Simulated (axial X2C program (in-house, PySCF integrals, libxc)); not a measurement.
AtF: relativistic diatomic calculation

- system: AtF, single determinant with M_S = 1 and |Λ| = 1 (not the lowest found).
- method: PBE0, spin-free X2C-1e, At dyall-v3z, F dyall-v3z (cores contracted) (axial X2C program (in-house, PySCF integrals, libxc))

### Input
```
{"zs": [85, 9], "q": 0, "bas": ["dyall-v3z", "dyall-v3z"], "levels": ["PBE0", "HF", "M06", "PBE"], "cc": false, "r0": 2.11, "npts": 10, "nst": 2, "ntry": 6, "opt": {"maxit": 7}}
```

The line is the task of a batch: nuclear charges, charge, bases, the levels to run, a first guess of the distance and further settings. This report covers PBE0 without spin-orbit coupling. The log is that of the reference distance 2.057 Å.

Launched within a batch (the task file carries these settings):
```bash
python <driver script> task.json out
```

### Output
```
spin-free X2C-1e  PBE0
basis functions 177  fitting functions 1039  grid points 5078
iter        total energy     max residual
   1     -22973.281915554     8.65e+00
   2     -22973.473596052     1.01e-02
   3     -22973.474594609     7.37e-03
   4     -22973.474916481     3.06e-03
   5     -22973.474971724     6.92e-04
   6     -22973.474977700     2.41e-04
   7     -22973.474978906     1.66e-04
NOT converged
one-electron -31749.31478936  Coulomb 9010.39881373  exact exchange -106.19779378  xc functional -325.16265158  nuclear repulsion 196.80144208
```

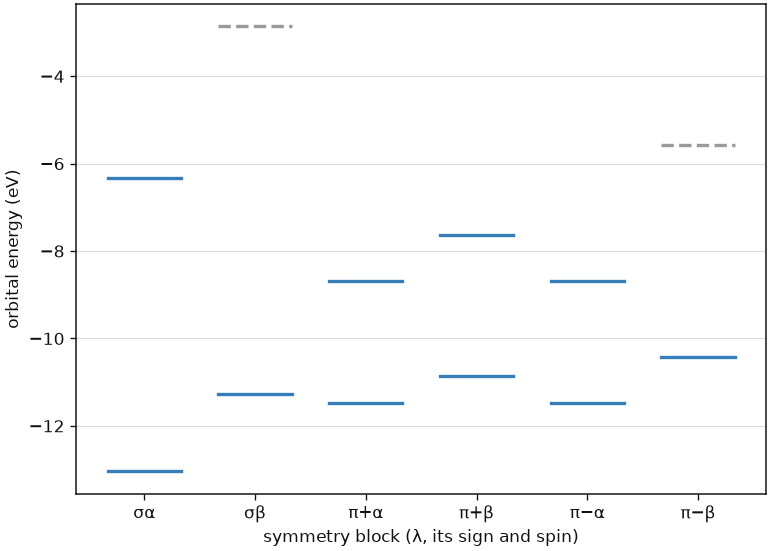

*Orbital energies near the frontier at 2.06 Å, filled (solid) and empty (dashed); a label such as π−α means λ = −1 and α spin.*

The highest filled orbital (σα; 67 % At p, 20 % F p) lies at −6.32 eV, the lowest empty one (π−β; 88 % At p, 11 % F p) at −5.58 eV.

### Outcome

```
                    quantity                                                                 value
                     outcome                                                         not converged
largest ⟨S²⟩ along the curve                                                                  2.01
                    hardware  1 thread of Arm Neoverse N1, 98 GiB of memory available, shared host
                   wall time                                                                  11 s
```

### What went wrong

One thing in this input was made wrong on purpose: few iterations (maxit = 7.0). The run did not meet its convergence test, so its last values are not results. Caveats: some points did not converge.
